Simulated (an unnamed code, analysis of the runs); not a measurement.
# linear P chain: one bond drawn out, part 3 of 4

How fast does the current decay across a gap in a linear P chain?

unnamed code; DFT PBE, plane waves, PAW; relaxation of a chain's period (the session's first sound run).

So far, conductance of the junction (G₀): step 4 (transmission between the leads, stretch of the bond -0.2 Å) 2.89; step 5 (stretch of the bond 0.3 Å) 2.72; step 7 (stretch of the bond 0.7 Å) 1.66; step 8 (stretch of the bond 1.2 Å) 0.572.

### 9. Transmission between the leads, stretch of the bond 1.8 Å

Level of this step: DFT PBE, plane waves, PAW; transmission of a junction in a chain (unnamed code).

The bond is now opened by 1.8 Å, the other bonds kept.

The cell differs from the one that the last finished run ended in (c 32.699 → 33.299 Å).

File input.yaml:

```yaml
crystal:
  lattice:
    - [7.5, 0.0, 0.0]
    - [0.0, 7.5, 0.0]
    - [0.0, 0.0, 33.2994033053]
  atoms:
    - { symbol: P, position: [0.5, 0.5, 0.0] }
    - { symbol: P, position: [0.5, 0.5, 0.063062998] }
    - { symbol: P, position: [0.5, 0.5, 0.126125997] }
    - { symbol: P, position: [0.5, 0.5, 0.189188995] }
    - { symbol: P, position: [0.5, 0.5, 0.252251994] }
    - { symbol: P, position: [0.5, 0.5, 0.315314992] }
    - { symbol: P, position: [0.5, 0.5, 0.378377991] }
    - { symbol: P, position: [0.5, 0.5, 0.495496012] }
    - { symbol: P, position: [0.5, 0.5, 0.558559011] }
    - { symbol: P, position: [0.5, 0.5, 0.621622009] }
    - { symbol: P, position: [0.5, 0.5, 0.684685008] }
    - { symbol: P, position: [0.5, 0.5, 0.747748006] }
    - { symbol: P, position: [0.5, 0.5, 0.810811005] }
    - { symbol: P, position: [0.5, 0.5, 0.873874003] }
    - { symbol: P, position: [0.5, 0.5, 0.936937002] }
kpoints:
  mp_grid: { grid: [1, 1, 4] }
scf:
  occupations: { method: fermi_dirac, width: 0.05 }
hamiltonian:
  xc: pbe
output:
  transmission:
    e_range: [-2, 2]
    de: 0.035
    kmesh: [1, 1]
    reduced_basis: true
    leads: [[14, 0]]
  dos: { projected: true, e_range: [-4, 3] }
  write_potential: true
  write_density: true
  volumetric_format: npy
  elf: true
```

Command:

```console
$ dft run input.yaml --threads 4 --pin off --max-ram 8192MiB --backend cpu --events-out ev --progress --plain --runs-dir out
```

Numbers of over 12 decimals in the logs are rounded to 6 here.

The log of the run:

```text
[...]
Crystal: 15 atoms, lattice volume = 1873.091 Å³
Basis set: ecut = 420 eV, 36647 PW (Γ)
Bands: 53, of which v1, the nominal top of the filled ones, is band 38 counted from 1 (37 counted from 0)
Symmetry: 16 space group operations
[...]
k-points: 3 of 4
[...]
points     : 1, standing for a mesh of 1 x 1
[...]
filled         : 129.6 meV under the level at which it is neutral
    channels       : 3.000000e0 a spin
[...]
junction   : crystal 0 to crystal 0, -1.75 to 29.45 Å
    transmission   : 1.277428e-1 a spin
[...]
conductance    : 1.7630e13 S/m² at 300 K (1.7636e13 on every other energy)
[...]
resistance     : 5.4301e-2 Ω µm² beyond half of each lead's own
[key lines of the parts left out:]
SCF converged after 12 iterations
Free energy (F): -11317.044269 eV
Fermi energy:    -3.677591 eV
```

It took 14 s on 4 threads of Intel Xeon Gold 6455B (Sapphire Rapids), shared host; peak memory 2.3 GiB; 51 s of CPU time.

The conductance is 0.128 G₀, with 3 channels a spin open in the lead. The conductance is 0.22 times that of the last run that gave one. The lead's Hamiltonian steps by 52.0 meV, which the program calls too much for a lead. The largest term of the program's error estimate is 7 %.

### 10. Conductance and thermopower from T(E)

This step: Landauer integrals over the computed T(E), interpolated linearly between its energies (analysis of the runs above).

This step gave:

```
conductance at 300 K, interpolated from T(E) : 0.1280 G₀
thermopower at 300 K                         : -4.736 μV/K
Lorenz number over L0                        : 0.9942
```

T(E) held rigid; rough near sharp steps of T(E). Conductance at 300 K against shift of the leads' level:

```tsv
shift of the leads' level (eV)	conductance at 300 K (G₀)
-1.50	0.0502
-1.25	0.0560
-1.00	0.0645
-0.75	0.0746
-0.50	0.0871
-0.25	0.105
0.00	0.128
0.25	0.141
0.50	0.141
0.75	0.140
1.00	0.144
1.25	0.155
1.50	0.169
```

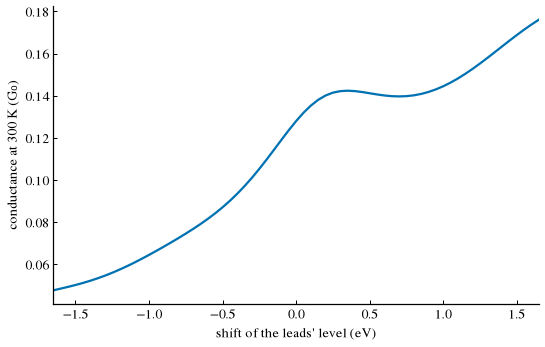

Conductance at 300 K, plotted against shift of the leads' level.

T(E) held rigid; rough near sharp steps of T(E). The thermopower at 300 K by shift of the leads' level:

```tsv
shift of the leads' level (eV)	thermopower at 300 K (μV/K)
-1.50	-2.67
-1.25	-3.77
-1.00	-4.30
-0.75	-4.26
-0.50	-4.99
-0.25	-6.03
0.00	-4.74
0.25	-1.08
0.50	0.590
0.75	-0.268
1.00	-1.63
1.25	-2.44
1.50	-2.27
```

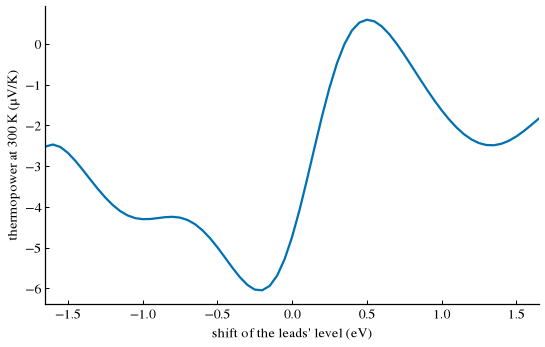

Thermopower at 300 K, plotted against shift of the leads' level.

The two levels move by half the bias each and T(E) is held rigid. Current from the zero-bias T(E) against bias:

```tsv
bias (V)	current from the zero-bias T(E) (μA)
0.000	0
0.100	0.991
0.200	1.98
0.300	2.96
0.400	3.93
0.500	4.90
0.600	5.85
0.700	6.78
0.800	7.70
0.900	8.61
1.000	9.50
1.100	10.4
1.200	11.2
1.300	12.1
1.400	12.9
1.500	13.8
1.600	14.6
1.700	15.4
1.800	16.2
1.900	17.0
2.000	17.9
```

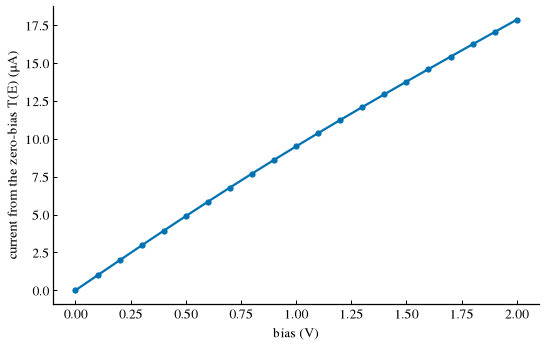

Current from the zero-bias T(E), plotted against bias.

The thermopower is -4.74 μV/K. The Lorenz ratio is 0.99, where the Wiedemann-Franz law gives 1. Moving the level by up to 0.1 eV either way gives -5.7 to -3.3 μV/K.

### 11. Transmission between the leads, stretch of the bond 2.5 Å

This step: DFT PBE, plane waves, PAW; transmission of a junction in a chain (unnamed code).

The bond is now opened by 2.5 Å, the other bonds kept.

The cell differs from the one that the last finished run ended in (c 33.299 → 33.999 Å).

File input.yaml:

```yaml
crystal:
  lattice:
    - [7.5, 0.0, 0.0]
    - [0.0, 7.5, 0.0]
    - [0.0, 0.0, 33.9994033053]
  atoms:
    - { symbol: P, position: [0.5, 0.5, 0.0] }
    - { symbol: P, position: [0.5, 0.5, 0.06176462] }
    - { symbol: P, position: [0.5, 0.5, 0.12352924] }
    - { symbol: P, position: [0.5, 0.5, 0.18529386] }
    - { symbol: P, position: [0.5, 0.5, 0.247058479] }
    - { symbol: P, position: [0.5, 0.5, 0.308823099] }
    - { symbol: P, position: [0.5, 0.5, 0.370587719] }
    - { symbol: P, position: [0.5, 0.5, 0.505883041] }
    - { symbol: P, position: [0.5, 0.5, 0.567647661] }
    - { symbol: P, position: [0.5, 0.5, 0.629412281] }
    - { symbol: P, position: [0.5, 0.5, 0.691176901] }
    - { symbol: P, position: [0.5, 0.5, 0.752941521] }
    - { symbol: P, position: [0.5, 0.5, 0.81470614] }
    - { symbol: P, position: [0.5, 0.5, 0.87647076] }
    - { symbol: P, position: [0.5, 0.5, 0.93823538] }
kpoints:
  mp_grid: { grid: [1, 1, 4] }
scf:
  occupations: { method: fermi_dirac, width: 0.05 }
hamiltonian:
  xc: pbe
output:
  transmission:
    e_range: [-2, 2]
    de: 0.035
    kmesh: [1, 1]
    reduced_basis: true
    leads: [[14, 0]]
  dos: { projected: true, e_range: [-4, 3] }
  write_potential: true
  write_density: true
  volumetric_format: npy
```

The log of the run:

```text
[...]
Crystal: 15 atoms, lattice volume = 1912.466 Å³
Basis set: ecut = 420 eV, 37425 PW (Γ)
Bands: 53, of which v1, the nominal top of the filled ones, is band 38 counted from 1 (37 counted from 0)
Symmetry: 16 space group operations
[...]
k-points: 3 of 4
[...]
points     : 1, standing for a mesh of 1 x 1
[...]
filled         : 136.5 meV under the level at which it is neutral
    channels       : 3.000000e0 a spin
[...]
junction   : crystal 0 to crystal 0, -1.75 to 30.15 Å
    transmission   : 2.139742e-2 a spin
[...]
conductance    : 2.9563e12 S/m² at 300 K (2.9576e12 on every other energy)
[...]
resistance     : 3.3584e-1 Ω µm² beyond half of each lead's own
[key lines of the parts left out:]
SCF converged after 13 iterations
Free energy (F): -11317.014786 eV
Fermi energy:    -3.710071 eV
```

Elapsed: 15 s, on 4 threads; peak memory 2.3 GiB.

The conductance is 0.0215 G₀, with 3 channels a spin open in the lead. The conductance is 0.17 times that of the last run that gave one. The lead's Hamiltonian steps by 49.9 meV, which the program calls too much for a lead. The largest term of the program's error estimate is 9 %.

### 12. Transmission between the leads, stretch of the bond 3.3 Å

The bond is now opened by 3.3 Å, the other bonds kept.

The cell differs from the one that the last finished run ended in (c 33.999 → 34.799 Å).

input.yaml, the sections that differ from step 11:

```yaml
crystal:
  lattice:
    - [7.5, 0.0, 0.0]
    - [0.0, 7.5, 0.0]
    - [0.0, 0.0, 34.7994033053]
  atoms:
    - { symbol: P, position: [0.5, 0.5, 0.0] }
    - { symbol: P, position: [0.5, 0.5, 0.060344719] }
    - { symbol: P, position: [0.5, 0.5, 0.120689438] }
    - { symbol: P, position: [0.5, 0.5, 0.181034158] }
    - { symbol: P, position: [0.5, 0.5, 0.241378877] }
    - { symbol: P, position: [0.5, 0.5, 0.301723596] }
    - { symbol: P, position: [0.5, 0.5, 0.362068315] }
    - { symbol: P, position: [0.5, 0.5, 0.517242246] }
    - { symbol: P, position: [0.5, 0.5, 0.577586966] }
    - { symbol: P, position: [0.5, 0.5, 0.637931685] }
    - { symbol: P, position: [0.5, 0.5, 0.698276404] }
    - { symbol: P, position: [0.5, 0.5, 0.758621123] }
    - { symbol: P, position: [0.5, 0.5, 0.818965842] }
    - { symbol: P, position: [0.5, 0.5, 0.879310562] }
    - { symbol: P, position: [0.5, 0.5, 0.939655281] }
# kpoints, scf, hamiltonian, output: as in step 11
```

The log of the run:

```text
[...]
Crystal: 15 atoms, lattice volume = 1957.466 Å³
Basis set: ecut = 420 eV, 38349 PW (Γ)
Bands: 53, of which v1, the nominal top of the filled ones, is band 38 counted from 1 (37 counted from 0)
Symmetry: 16 space group operations
[...]
k-points: 3 of 4
[...]
points     : 1, standing for a mesh of 1 x 1
[...]
filled         : 137.9 meV under the level at which it is neutral
    channels       : 3.000000e0 a spin
[...]
junction   : crystal 0 to crystal 0, -1.75 to 30.95 Å
    transmission   : 2.831207e-3 a spin
[...]
conductance    : 3.9165e11 S/m² at 300 K (3.9186e11 on every other energy)
[...]
resistance     : 2.5509e0 Ω µm² beyond half of each lead's own
[key lines of the parts left out:]
SCF converged after 13 iterations
Free energy (F): -11317.004818 eV
Fermi energy:    -3.743563 eV
```

Run time: 15 s. Hardware: 4 threads; peak memory 2.4 GiB; 52 s of CPU time.

The conductance is 0.00284 G₀, with 3 channels a spin open in the lead. The conductance is 0.13 times that of the last run that gave one. The lead's Hamiltonian steps by 49.5 meV, which the program calls too much for a lead. The largest term of the program's error estimate is 12 %.

### 13. Transmission, stretch of the bond 4.2 Å

The bond is now opened by 4.2 Å, the other bonds kept.

The cell differs from the one that the last finished run ended in (c 34.799 → 35.699 Å).

input.yaml, the sections that differ from step 12:

```yaml
crystal:
  lattice:
    - [7.5, 0.0, 0.0]
    - [0.0, 7.5, 0.0]
    - [0.0, 0.0, 35.6994033053]
  atoms:
    - { symbol: P, position: [0.5, 0.5, 0.0] }
    - { symbol: P, position: [0.5, 0.5, 0.058823398] }
    - { symbol: P, position: [0.5, 0.5, 0.117646797] }
    - { symbol: P, position: [0.5, 0.5, 0.176470195] }
    - { symbol: P, position: [0.5, 0.5, 0.235293593] }
    - { symbol: P, position: [0.5, 0.5, 0.294116992] }
    - { symbol: P, position: [0.5, 0.5, 0.35294039] }
    - { symbol: P, position: [0.5, 0.5, 0.529412813] }
    - { symbol: P, position: [0.5, 0.5, 0.588236212] }
    - { symbol: P, position: [0.5, 0.5, 0.64705961] }
    - { symbol: P, position: [0.5, 0.5, 0.705883008] }
    - { symbol: P, position: [0.5, 0.5, 0.764706407] }
    - { symbol: P, position: [0.5, 0.5, 0.823529805] }
    - { symbol: P, position: [0.5, 0.5, 0.882353203] }
    - { symbol: P, position: [0.5, 0.5, 0.941176602] }
# kpoints, scf, hamiltonian, output: as in step 12
```

The log of the run:

```text
[...]
Crystal: 15 atoms, lattice volume = 2008.091 Å³
Basis set: ecut = 420 eV, 39239 PW (Γ)
Bands: 53, of which v1, the nominal top of the filled ones, is band 38 counted from 1 (37 counted from 0)
Symmetry: 16 space group operations
[...]
k-points: 3 of 4
[...]
points     : 1, standing for a mesh of 1 x 1
[...]
filled         : 138.1 meV under the level at which it is neutral
    channels       : 3.000000e0 a spin
[...]
junction   : crystal 0 to crystal 0, -1.75 to 31.85 Å
    transmission   : 2.922748e-4 a spin
[...]
conductance    : 4.0491e10 S/m² at 300 K (4.0518e10 on every other energy)
[...]
resistance     : 2.4695e1 Ω µm² beyond half of each lead's own
[key lines of the parts left out:]
SCF converged after 13 iterations
Free energy (F): -11317.001895 eV
Fermi energy:    -3.780027 eV
```

It took 15 s on 4 threads; peak memory 2.4 GiB; 53 s of CPU time.

The conductance is 2.9e-4 G₀, with 3 channels a spin open in the lead. The conductance is 0.10 times that of the last run that gave one. The lead's Hamiltonian steps by 49.5 meV, which the program calls too much for a lead. The largest term of the program's error estimate is 15 %.

### 14. Side by side

Times are for 4 threads of Intel Xeon Gold 6455B (Sapphire Rapids), shared host. The series side by side:

```tsv
no.	stretch of the bond (Å)	conductance at 300 K (G₀)	time	memory (GiB)
1	-0.2	2.893	12 s	2.2
2	0.3	2.721	12 s	2.2
3	0.7	1.659	12 s	2.2
4	1.2	0.5715	14 s	2.3
5	1.8	0.1280	14 s	2.3
6	2.5	0.02146	15 s	2.3
7	3.3	0.002843	15 s	2.4
8	4.2	2.94e-4	15 s	2.4
```

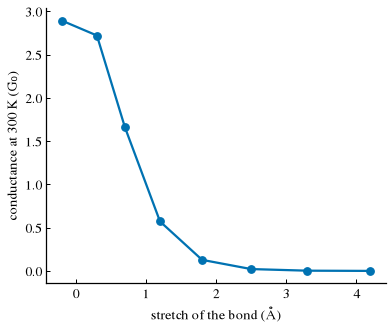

The series as plots.

The runs together. Transmission against energy, zero at the Fermi level:

```tsv
energy (eV)	-0.2	0.3	1.2	1.8	3.3	4.2
-2.000	2.53	1.96	0.206	0.0401	5.6e-4	4.2e-5
-1.510	2.67	2.13	0.244	0.0500	8.0e-4	6.6e-5
-0.985	2.80	2.41	0.309	0.0650	0.00119	1.1e-4
-0.495	2.85	2.58	0.401	0.0872	0.00179	1.7e-4
-0.005	2.89	2.72	0.571	0.128	0.00283	2.9e-4
0.100	2.89	2.73	0.597	0.136	0.00309	3.2e-4
0.485	2.86	2.66	0.577	0.141	0.00385	4.5e-4
1.010	2.83	2.60	0.539	0.145	0.00514	6.9e-4
1.500	2.84	2.63	0.593	0.169	0.00729	0.00111
```

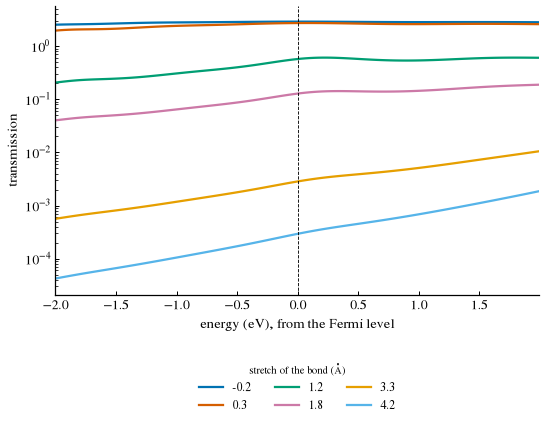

Transmission against energy.

### 15. The trend

This step: exponential fit of the tunnelling conductance (analysis of the runs above).

A straight line through the logarithm tests for exponential decay.

Conductance of the junction against stretch of one bond:

```tsv
stretch of one bond (Å)	conductance of the junction (G₀)
1.800	0.128
2.500	0.0215
3.300	0.00284
4.200	2.9e-4
```

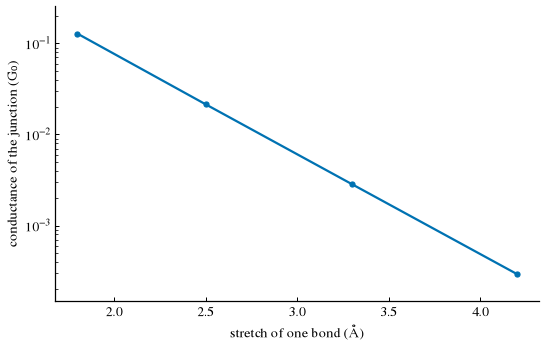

Conductance of the junction against stretch of one bond.

Least-squares line through the logarithm of the conductance of the junction (ln values against stretch of one bond). The fit:

```tsv
slope	intercept	r.m.s. residual	points
-2.531	2.493	0.005813	4
```

By hand, from the two widest gaps: β = ln(0.00284 / 2.9e-4) / 0.9 Å = 2.52 per Å. With G ∝ exp(−2κd), κ = 1.261 Å⁻¹, and a flat barrier of ħ²κ²/2m = 3.81 eV·Å² × κ² = 6.06 eV would give it.

(Part 3 of 4 ends here.)

[Logs are printed without paths, hosts, clocks, repeated set-up lines and the standing remarks that a program may print on its own settings, such as how far it seeks lower states.]

[Hosts, paths, dates, database ids (printed as entryN), source tags and the programs' standing remarks are cut or masked in the printed files.]
